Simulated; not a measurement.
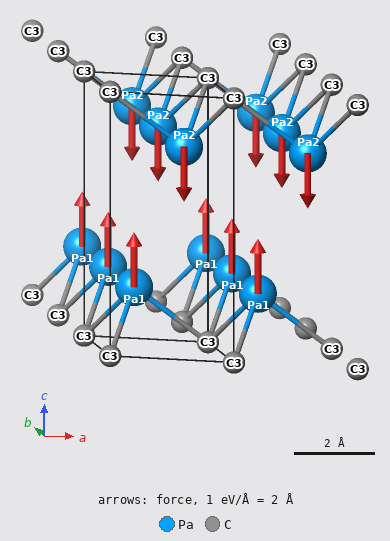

Starting geometry of a crystal of Pa2C (built on the antiCdI2 type) (coarse preliminary run) with the computed forces as red arrows. Style: ball-and-stick. Shown: the cell of the calculation, repeated 2 × 3 × 1 with one cell outlined, slightly off an axis.

Case: volume 21.132 Å^3/atom.

Theory: DFT PBEsol, scalar-relativistic, plane waves, PAW. Settings: plane-wave cutoff 420 eV; k-point mesh 6 × 6 × 4; occupations gaussian; smearing width 0.05 eV; collinear spin; cell relaxed at fixed volume; force threshold 0.04 eV/Å; at most 40 steps.

**What follows when this structure is relaxed?**

It isn't relaxed: the largest force vector, on Pa atoms, is 0.70 eV/Å. The atoms end up moving mostly along the starting forces (cosine between the two patterns 1.00). After 3 accepted moves (5 points after the start) the energy has fallen by 68.2 meV per cell of the calculation. Largest force component: 0.7 eV/Å at the start, 0.006 eV/Å at the end. The pressure goes from −1.89 to −7.15 GPa. The line search rejected the trial step at point 1 of the run. At 1 point the geometry stayed and the basis and grid were re-selected for the new cell (energy shift of 1.0 meV per cell of the calculation at most each time). The largest moves relative to the cell, 0.089 Å, are those of Pa1 and Pa2. Pa2 goes along −c. C stays in place. The drawn cell changes at constant volume: a = b 3.293 → 3.382 Å (+2.7 %), c 6.750 → 6.401 Å (−5.2 %). Near-neighbour distances that change, for instance: Pa1–Pa1 3.293 → 3.382 Å, Pa1–Pa2 3.497 → 3.548 Å, Pa1–C3 2.402 → 2.451 Å. The space group stays P-3m1 (No. 164). The program noted that the starting moments weren't kept.

A run of the PBEsol fixed-volume relaxation behind this (3 atoms in its input) took 14 s of wall time on 4 threads of Arm Neoverse V1, with a peak memory of 0.44 GiB. The command was `dft run input.yaml --threads 4 --pin off --max-ram 4096MiB --backend cpu --events-out ev --progress --plain --runs-dir out`. The host was shared with other jobs. The program was a development build.
